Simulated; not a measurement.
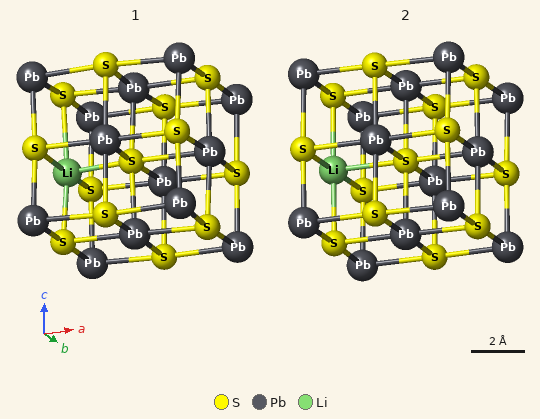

Two geometries of a defect cell of composition S32Pb30Li, drawn at one scale. One is the start of a relaxation, the other its converged end. Style: ball-and-stick. Shown: the atoms within 5.8 Å of the atom that moves most (axes of the cell of the calculation (origin shifted)), from a free direction.

The calculation used DFT, PBEsol, PAW, plane waves. Set-up: plane-wave cutoff 420 eV; k-point mesh 1 × 1 × 1; mesh shifted by (0.25, 0.25, 0.25); collinear spin; atoms relaxed in a fixed cell; force threshold 0.03 eV/Å; at most 80 steps.

Which of the two is the end point?

Structure 1 is the relaxed one. The atoms of the start lie slightly off their symmetric places, so part of the fall in energy undoes that. After 6 accepted moves (7 points after the start) the energy has fallen by 0.539 eV per cell of the calculation. The largest force component goes from 0.42 to 0.025 eV/Å. 1 step only repeated the SCF at the same geometry. The largest moves, 0.18 Å, are those of S and Li atoms. By element the largest moves are S 0.18 Å, Li 0.18 Å, Pb 0.17 Å. The lattice vectors keep their values. Among the contacts that change: Li–S 2.966 → 2.675 Å, Li–S 2.973 → 2.691 Å, Pb–S 2.935 → 3.216 Å, Pb–S 2.858 → 3.009 Å. Bond angles that change, for instance: Pb–S–Pb 179.5° → 175.5°, Pb–S–Pb 178.2° → 175.3°.

The PBEsol relaxation behind this (63 atoms in its input) took 22 s on one NVIDIA H100 GPU, with 4 threads of AMD EPYC 7R13. Command: `dft run in.yaml --threads 4 --pin off --max-ram 38950MiB --runs-dir r --events-out ev --progress --plain --backend cuda --devices 0, --max-vram 37GiB`. The host was shared, and the program was a development build.
